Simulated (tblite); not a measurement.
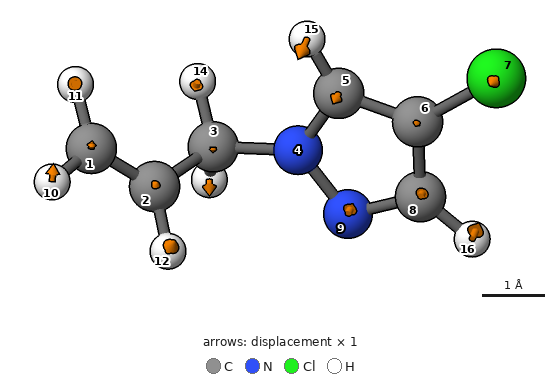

A relaxation of C₆H₇ClN₂. The starting structure is drawn; orange arrows show the displacements, at their true length. The two geometries are superimposed by the best rigid fit.

A ball-and-stick model, seen at a tilt.

These are results of tblite 0.8.0, GFN2-xTB geometry optimisation, gas phase, not measurements. 

Which element moves most?

Answer. Hydrogen: up to 0.50 Å, against 0.30 Å for nitrogen.

What did the optimiser do to the structure, and how much energy did it gain?

Answer. Over 79 geometry steps the energy falls by 2.80 kcal/mol. The atom that moves furthest after the best rigid fit is an H atom (0.50 Å). By element the largest moves are H 0.50 Å, N 0.30 Å, Cl 0.28 Å, C 0.26 Å. Near-neighbour distances that change, for instance: N–N 1.361 → 1.325 Å, C–Cl 1.693 → 1.713 Å, C–N 1.367 → 1.347 Å, C–H 1.090 → 1.070 Å. Bond angles that change, for instance: N–N–C 104.0° → 106.8°, N–C–H 118.8° → 121.2°, N–C–H 107.6° → 109.8°. Groups turn about C–N by about 25°.

Timing: the GFN2-xTB geometry optimisation behind this (16 atoms in its input) took 0.56 s of wall time on one thread of Intel Xeon Platinum 8488C, with a peak memory of 0.18 GiB. The host was shared with other jobs, which can slow a run.
